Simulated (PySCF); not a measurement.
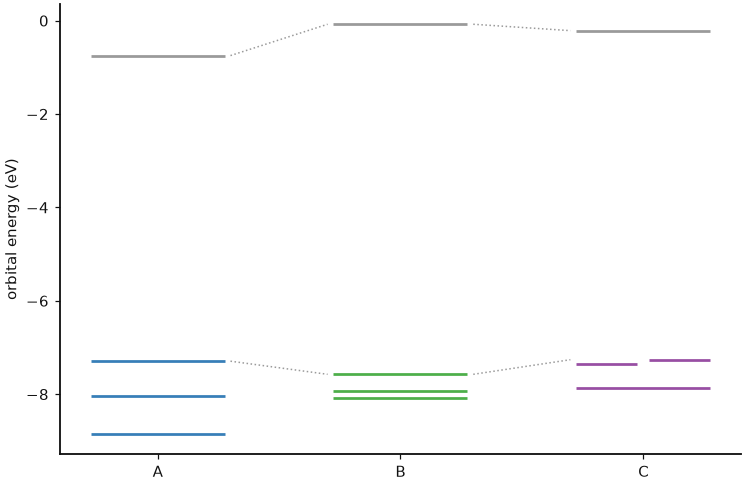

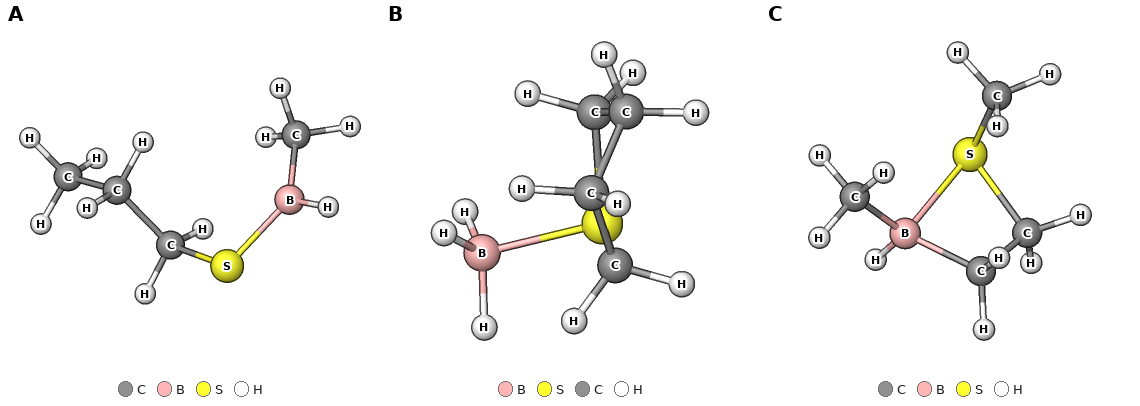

Related molecules: A is C₄H₁₁BS, SMILES CBSCCC; B is C₄H₁₁BS, SMILES [BH3-][S+]1CCCC1; C is C₄H₁₁BS, SMILES C[B@@H-]1CC[S@+]1C. Frontier orbital energies, B3LYP/def2-SVPD, PySCF 2.14.0, at a GFN2-xTB geometry (no frequency check); drawn are at most three filled levels and, in grey, the LUMO with any level within 0.03 eV of it; dotted lines join the HOMOs and the LUMOs.

### What does the change do to the frontier levels?

From A to B the HOMO falls by 0.28 eV and the LUMO rises by 0.67 eV, so the separation goes from 6.55 to 7.50 eV. From A to C the HOMO hardly moves and the LUMO rises by 0.53 eV, so the separation goes from 6.55 to 7.05 eV.

Limits of at least one run: one conformer of a flexible molecule; the tight-binding geometry is rougher than a DFT one and adds to the error.

Cost: 3 timed runs behind this (TDDFT B3LYP/def2-SVPD; inputs of 17 atoms) took 51 to 58 s of wall time each, on one thread of Arm Neoverse V1. The hosts were shared, so the times are rough.
